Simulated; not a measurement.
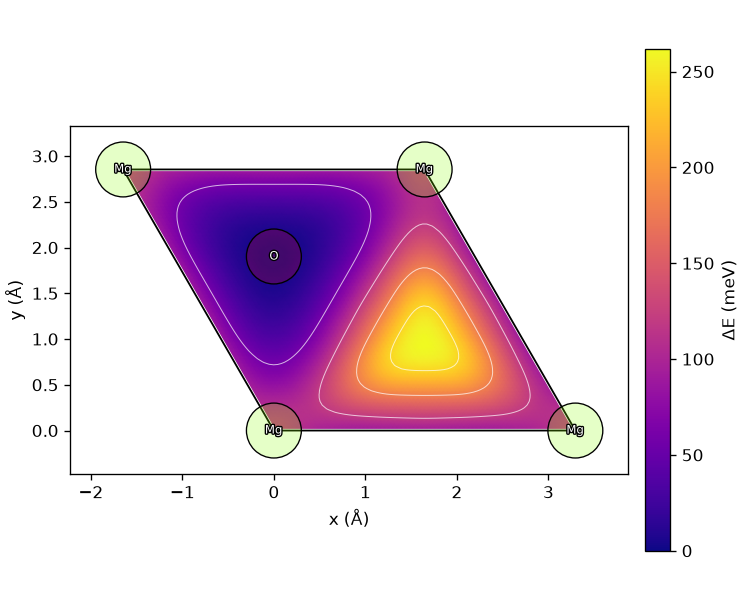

F on a two-dimensional sheet of MgO of the honeycomb type (8 atoms of substrate and one adsorbate in a 2 × 2 cell). F is moved over the surface cell at a fixed height above a rigid substrate; the origin of the map has the adsorbate above Mg1; the height is held at 2.50 Å. Places are given modulo a cell vector. The map is drawn in real space over the plane of the surface. Grid: 6 × 6 points; 10 points were computed and 26 follow by symmetry. Places are given in fractions of the 1 × 1 surface cell. All energies are given in meV relative to the lowest grid point. At a fixed height the lowest place need not be the adsorption site. These are results of DFT PBE+D3(BJ), scalar-relativistic, plane waves, PAW, not measurements. Settings: cutoff 420 eV, k-mesh 6×6×1, gaussian smearing 0.05 eV, spin-polarised.

In the figure: a smooth colour map with a few white contour lines, labelled circles for the atoms of the top layer, the outline of one cell of the plane. Between grid points the surface is interpolated.

The lowest grid point is at the top site over a surface O atom, (2/6, 4/6) of the cell vectors. The highest grid point, a sixfold hollow (Mg–Mg–Mg–O–O–O), (4/6, 2/6) of the cell vectors, lies 262 meV above the lowest. On the interpolated surface the easiest way out of the lowest well to its copy in the next cell or period passes a barrier of about 110 meV. At the lowest point the adsorbate has 1 O at 2.50 Å as nearest neighbours, at the highest 3 Mg at 3.14 Å and 3 O at 3.14 Å.

F is replaced by Cl; all else is set up alike.

### How does the landscape change?

The lowest place stays at the top site over a surface O atom, (2/6, 4/6) of the cell vectors. The highest place moves from a sixfold hollow (Mg–Mg–Mg–O–O–O), (4/6, 2/6) of the cell vectors to the top site over a surface Mg atom, (0/6, 0/6) of the cell vectors. The span from the lowest to the highest grid point grows from 262 to 352 meV. The easiest pass out of the lowest well goes from about 110 to about 290 meV on the interpolated surfaces. In the new map: at the lowest point the adsorbate has 1 O at 2.50 Å as nearest neighbours, at the highest 1 Mg at 2.50 Å.

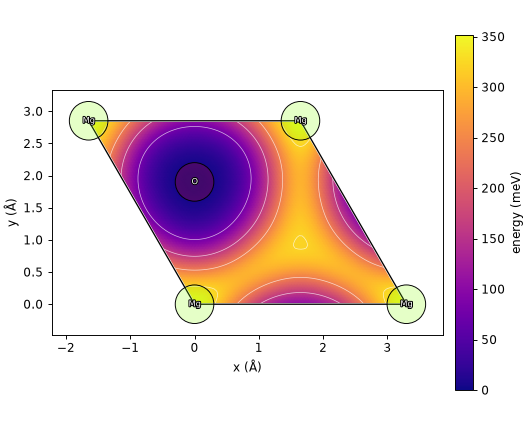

The map after the change, on a colour scale of its own. The picture shows a smooth colour map with a few white contour lines, labelled circles for the atoms of the top layer, the outline of one cell of the plane. Between grid points the surface is interpolated.

PAW datasets: the set soft_1.

Timing: of two timed runs behind this (inputs of 9 atoms), the shorter needed 8.7 min of wall time and the longer 20 min, on one thread of AMD EPYC 9R45 (Zen 5) or Arm Neoverse V2. Launch command: `dft run input.yaml --threads 1 --pin off --max-ram 3072MiB --backend cpu --events-out ev --progress --plain --runs-dir out`. The hosts were shared with other jobs. The program was a development build.
